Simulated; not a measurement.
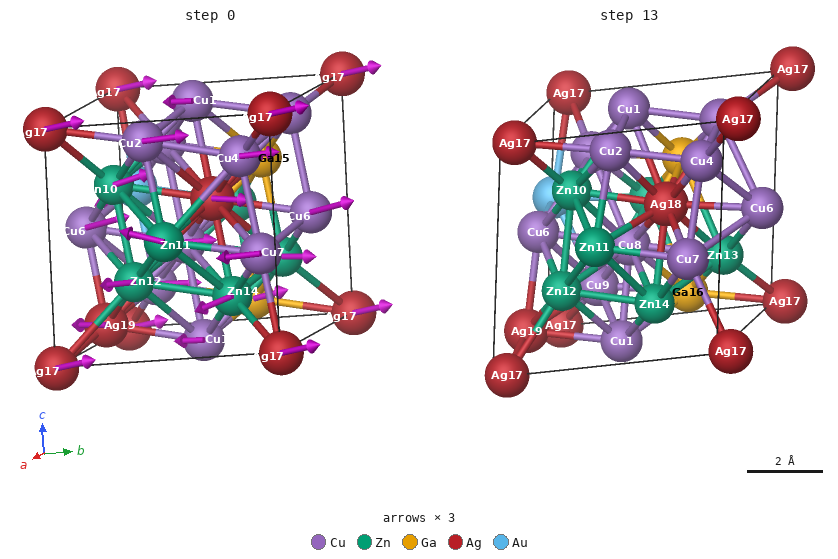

The structure of solid Zn5Ga2Cu9Ag3Au (a generated structure, set up in P1) (coarse preliminary run) before (left) and after (right) a relaxation, at one scale. The purple arrows give the displacements (the part carried along by the change of the cell is left out), magnified 3 times.

The picture is a ball-and-stick view of the cell of the calculation, reduced to other axes, seen slightly off an axis. Lengths and directions refer to the drawn axes.

Case: elements placed on the bcc lattice at random.

Theory: DFT r2SCAN, scalar-relativistic, plane waves, PAW. (plane-wave cutoff 500 eV; k-point mesh 2 × 2 × 2; occupations gaussian; smearing width 0.1 eV; mesh shifted by (0.5, 0.5, 0.5); no spin polarisation; cell and atoms relaxed; force threshold 0.04 eV/Å; at most 50 steps)

Summarise the run.

The largest move relative to the cell is that of a Cu atom, 0.52 Å roughly along [1 3 1]. By element the largest moves are Cu 0.52 Å, Ga 0.47 Å, Au 0.46 Å, Ag 0.45 Å, Zn 0.44 Å. The drawn cell changes as follows: a 6.722 → 6.498 Å (−3.3 %), b 6.722 → 6.910 Å (+2.8 %), c 6.722 → 6.490 Å (−3.5 %), α 80.9° → 75.0°, β 80.9° → 85.8°, γ 80.9° → 74.9°; the volume changes by −7.4 %. Near-neighbour distances that change, for instance: Cu–Zn 3.068 → 3.859 Å, Ag–Cu 3.085 → 3.868 Å, Ag–Zn 3.160 → 3.893 Å, Ag–Cu 3.081 → 3.746 Å. New near contacts form, among them: Cu–Cu (3.08 → 2.55 Å), Cu–Cu (3.12 → 2.59 Å), Cu–Zn (3.07 → 2.53 Å). The space group stays P1 (No. 1). The energy falls by 2.161 eV per cell of the calculation in 11 accepted moves (13 points after the start). Largest force component: 0.85 eV/Å at the start, 0.016 eV/Å at the end. Pressure: −7.13 GPa at the start and 0.04 GPa at the end. The line search rejected the trial step at point 6 of the run, counted from 0. The SCF was repeated once at an unchanged geometry on a basis and grid sized afresh for the cell, which shifted the energy by 1.2 meV per cell of the calculation at most.

Limits of the set-up: the k-point mesh may be coarse for a cell with partly filled bands.

Run time: the r2SCAN cell relaxation behind this (20 atoms in its input) took 8.1 min (wall time) on 4 threads of Arm Neoverse V2, with a peak memory of 2.1 GiB. Command: `dft run input.yaml --threads 4 --pin off --max-ram 9216MiB --backend cpu --events-out ev --progress --plain --runs-dir out`. The host was shared, and the program was a development build.
